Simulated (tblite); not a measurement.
# GFN2-xTB run of C2H8OPSi+ (SMILES C=CO[SiH2][PH3+])

Aim: the vertical singlet–triplet gap of C2H8OPSi+ at GFN2-xTB, from 2 runs. Input form: a Python script.

Program for the calculation: tblite 0.8.0.

5 further runs of the same task are left out: 5 set aside as unsound or not needed.

## 1. The molecule

C2H8OPSi+: 13 atoms, total charge +1, spin state singlet. SMILES: `C=CO[SiH2][PH3+]`. Geometry: relaxed at GFN2-xTB. This is one conformer, not always the lowest.

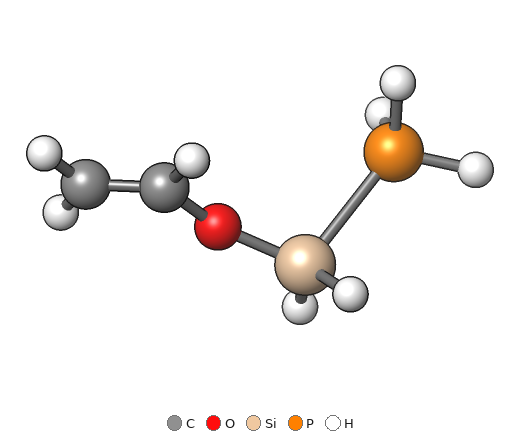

Viewed from a chosen angle; carbon grey, oxygen red, silicon light orange, phosphorus orange, hydrogen white.

## 2. Energy and gradient at GFN2-xTB

Contents of geom.xyz:

```xyz
13

C     -0.491540    -0.231140     2.859900
C      0.234800    -0.085490     1.771640
O     -0.158050    -0.639680     0.575140
Si     0.219290    -1.064770    -0.896370
P      0.026380     0.941410    -2.236720
H     -1.409090    -0.792880     2.856050
H     -0.180000     0.208620     3.788560
H      1.164550     0.462710     1.731190
H     -0.920520    -1.822900    -1.371170
H      1.611810    -1.372150    -1.199410
H     -1.234110     1.451060    -2.464480
H      0.671020     2.106820    -1.875670
H      0.465470     0.838380    -3.538650
```

Contents of calc.py:

```python
import json
import numpy as np
from tblite.interface import Calculator
from tblite.interface import symbols_to_numbers

symbols = list(map(str, np.loadtxt("geom.xyz", skiprows=2, usecols=0, dtype=str, ndmin=1)))
numbers = np.array(symbols_to_numbers(symbols))
positions = np.loadtxt("geom.xyz", skiprows=2, usecols=(1, 2, 3), ndmin=2) / 0.52917721

calc = Calculator("GFN2-xTB", numbers, positions, charge=1, uhf=0)
calc.set("verbosity", 0)
calc.set("accuracy", 0.1)
calc.add("spin-polarization", 1.0)
res = calc.singlepoint()

print(f"total energy: {res.get('energy') * 27.211386:.8f} eV")
eps = np.atleast_2d(res.get("orbital-energies")) * 27.211386
occ = np.atleast_2d(res.get("orbital-occupations"))
filled = occ.sum(axis=0) if eps.shape[0] == 1 else occ[0]
homo = np.nonzero(filled > 0.5)[0].max()
print("  MO   occupation   energy/eV")
for i in range(max(0, homo - 4), min(eps.shape[1], homo + 5)):
    print(f"{i + 1:4d} {filled[i]:10.4f} {eps[0, i]:12.4f}")
mu = res.get("dipole") * 2.541746
print(f"Dipole moment: {np.linalg.norm(mu):.4f} D, components " + " ".join(f"{c:.4f}" for c in mu))
q = res.get("charges")
g = res.get("gradient")
print("atom     charge      dE/dx        dE/dy        dE/dz   (Eh/bohr)")
for i, s in enumerate(symbols):
    print(f"{s:<2}{i + 1:<3} {q[i]:9.4f} {g[i, 0]:12.7f} {g[i, 1]:12.7f} {g[i, 2]:12.7f}")
print(f"gradient norm {np.linalg.norm(g):.6f} Eh/bohr")
out = {k: np.asarray(res.get(k)).tolist() for k in ("energy", "gradient", "charges", "dipole", "orbital-energies", "orbital-occupations")}
out.update(symbols=symbols, positions=(positions * 0.529177210903).tolist())
json.dump(out, open("results.json", "w"))
```

Command:

```bash
python calc.py
```

Output:

```text
total energy: -442.61272708 eV
  MO   occupation   energy/eV
  11     1.0000     -16.7824
  12     1.0000     -16.6315
  13     1.0000     -16.4279
  14     1.0000     -15.9036
  15     1.0000     -15.0026
  16     0.0000     -10.8951
  17     0.0000     -10.6478
  18     0.0000     -10.4496
  19     0.0000      -9.6311
Dipole moment: 5.7931 D, components 0.8955 0.6766 -5.6833
atom     charge      dE/dx        dE/dy        dE/dz   (Eh/bohr)
C 1     -0.0953    0.0000120    0.0000573    0.0000196
C 2      0.0916   -0.0001153    0.0000074   -0.0001251
O 3     -0.2506   -0.0000008   -0.0000174    0.0000310
Si4      0.5358   -0.0000104   -0.0000627   -0.0000105
P 5      0.1135    0.0000621    0.0000569   -0.0000405
H 6      0.0975    0.0000749   -0.0000478    0.0000465
H 7      0.1013    0.0000061   -0.0000223    0.0000383
H 8      0.0624    0.0000384    0.0000069    0.0000203
H 9      0.0246   -0.0000490   -0.0000032    0.0000135
H 10     0.0247   -0.0000358    0.0000623    0.0000046
H 11     0.1014   -0.0000158   -0.0000122   -0.0000500
H 12     0.1061   -0.0000247   -0.0000054    0.0000365
H 13     0.0870    0.0000583   -0.0000198    0.0000158
gradient norm 0.000279 Eh/bohr
```

It took 0.35 s on 1 thread of Intel Xeon at 2.50GHz (Skylake/Cascade Lake), shared host.

## 3. The triplet at the same level

Contents of calc.py:

```python
import json
import numpy as np
from tblite.interface import Calculator
from tblite.interface import symbols_to_numbers

geometry = """
C     -0.491540    -0.231140     2.859900
C      0.234800    -0.085490     1.771640
O     -0.158050    -0.639680     0.575140
Si     0.219290    -1.064770    -0.896370
P      0.026380     0.941410    -2.236720
H     -1.409090    -0.792880     2.856050
H     -0.180000     0.208620     3.788560
H      1.164550     0.462710     1.731190
H     -0.920520    -1.822900    -1.371170
H      1.611810    -1.372150    -1.199410
H     -1.234110     1.451060    -2.464480
H      0.671020     2.106820    -1.875670
H      0.465470     0.838380    -3.538650
"""
lines = [l.split() for l in geometry.strip().splitlines()]
symbols = [l[0] for l in lines]
numbers = np.array(symbols_to_numbers(symbols))
positions = np.array([l[1:4] for l in lines], float) / 0.529177210903

xtb = Calculator("GFN2-xTB", numbers, positions, charge=1, uhf=2)
xtb.set("accuracy", 0.1)
xtb.add("spin-polarization", 1.0)
res = xtb.singlepoint()

print(f"E(total): {res.get('energy') * 27.211386:.8f} eV")
eps = np.atleast_2d(res.get("orbital-energies")) * 27.211386
occ = np.atleast_2d(res.get("orbital-occupations"))
filled = occ.sum(axis=0) if eps.shape[0] == 1 else occ[0]
homo = np.nonzero(filled > 0.5)[0].max()
print("  MO   occupation   energy/eV")
for i in range(max(0, homo - 4), min(eps.shape[1], homo + 5)):
    print(f"{i + 1:4d} {filled[i]:10.4f} {eps[0, i]:12.4f}")
mu = res.get("dipole") * 2.541746
print(f"dipole: {np.linalg.norm(mu):.4f} D, components " + " ".join(f"{c:.4f}" for c in mu))
q = res.get("charges")
g = res.get("gradient")
print("atom     charge      dE/dx        dE/dy        dE/dz   (Eh/bohr)")
for i, s in enumerate(symbols):
    print(f"{s:<2}{i + 1:<3} {q[i]:9.4f} {g[i, 0]:12.7f} {g[i, 1]:12.7f} {g[i, 2]:12.7f}")
print(f"gradient norm {np.linalg.norm(g):.6f} Eh/bohr")
out = {k: np.asarray(res.get(k)).tolist() for k in ("energy", "gradient", "charges", "dipole", "orbital-energies", "orbital-occupations")}
out.update(symbols=symbols, positions=(positions * 0.529177210903).tolist())
json.dump(out, open("results.json", "w"))
```

Command:

```bash
python calc.py
```

Output:

```text
------------------------------------------------------------
  cycle        total energy    energy error   density error
------------------------------------------------------------
      1     -15.54052817597  -1.5733143E+01   2.3976720E-01
      2     -15.51047760167   3.0050574E-02   2.0552858E-01
      3     -16.03753660572  -5.2705900E-01   1.2877614E-01
      4     -15.95634305410   8.1193552E-02   1.0527956E-01
      5     -16.06091179405  -1.0456874E-01   7.1781593E-02
      6     -16.09780231217  -3.6890518E-02   5.9436090E-02
      7     -16.09750857715   2.9373502E-04   6.0536323E-02
      8     -16.05682833487   4.0680242E-02   7.2486939E-02
      9     -16.09068839207  -3.3860057E-02   3.8532641E-02
     10     -16.10116038035  -1.0471988E-02   1.6147567E-02
     11     -16.10201511130  -8.5473096E-04   1.0093823E-02
     12     -16.10231385130  -2.9874000E-04   8.2892138E-03
     13     -16.10223883353   7.5017770E-05   7.3843897E-03
     14     -16.10237969636  -1.4086283E-04   4.1933625E-03
     15     -16.10238105739  -1.3610283E-06   2.4485871E-03
     16     -16.10230967153   7.1385862E-05   3.2760460E-03
     17     -16.10235560558  -4.5934058E-05   2.4760414E-03
     18     -16.10238455810  -2.8952513E-05   1.2635900E-03
     19     -16.10239005737  -5.4992722E-06   5.9566358E-04
     20     -16.10239054571  -4.8834556E-07   8.5231053E-05
     21     -16.10239054828  -2.5694611E-09   2.2204085E-05
     22     -16.10239054793   3.5555558E-10   1.5007892E-05
     23     -16.10239054912  -1.1899317E-09   3.7390834E-06
     24     -16.10239054914  -2.5927704E-11   1.5343833E-06
------------------------------------------------------------

 total:                                   0.050 sec
E(total): -438.16836476 eV
  MO   occupation   energy/eV
  12     1.0000     -16.9392
  13     1.0000     -16.5765
  14     1.0000     -16.1829
  15     1.0000     -16.0172
  16     0.9999     -11.0678
  17     0.0001     -10.5625
  18     0.0000     -10.3294
  19     0.0000      -9.9951
  20     0.0000      -9.2433
dipole: 4.0468 D, components 0.7645 1.4584 -3.6967
atom     charge      dE/dx        dE/dy        dE/dz   (Eh/bohr)
C 1     -0.0744    0.0932192    0.0193878   -0.1351380
C 2      0.1141   -0.0817254   -0.0069052    0.1746068
O 3     -0.2269   -0.0057061   -0.0231062   -0.0594778
Si4      0.4753   -0.0051189    0.0271835    0.0219237
P 5      0.0875    0.0002793   -0.0114094    0.0005766
H 6      0.1152    0.0015177    0.0006627   -0.0002991
H 7      0.1166   -0.0004794    0.0003375   -0.0021910
H 8      0.0786   -0.0017032    0.0000182    0.0002585
H 9      0.0149   -0.0002961   -0.0011677   -0.0015625
H 10     0.0152    0.0002084   -0.0028099   -0.0014040
H 11     0.0978   -0.0002819   -0.0002260    0.0007322
H 12     0.0960   -0.0000647   -0.0026790    0.0026492
H 13     0.0901    0.0001511    0.0007139   -0.0006745
gradient norm 0.264695 Eh/bohr
```

Run time: 0.42 s. Hardware: 1 thread of Intel Xeon at 2.50GHz (Skylake/Cascade Lake), shared host.

## 4. Results

Level: GFN2-xTB.

| quantity | value |
| --- | --- |
| singlet: total energy | -16.26572 Eh |
| singlet: HOMO energy | -15.00 eV |
| singlet: LUMO energy | -10.90 eV |
| singlet: HOMO–LUMO gap | 4.11 eV |
| singlet: largest force on an atom | 0.009 eV/Å |
| triplet: total energy | -16.10239 Eh |
| triplet: HOMO energy (as the program lists it) | -11.07 eV |
| triplet: LUMO energy (as the program lists it) | -10.56 eV |
| triplet: largest force on an atom | 9.920 eV/Å |
| vertical energy of the triplet above the singlet | 4.444 eV |

At this shape the triplet lies 4.44 eV (102 kcal/mol) above the singlet. Mulliken charges (triplet) run from -0.23 on O3 to +0.48 on Si4.
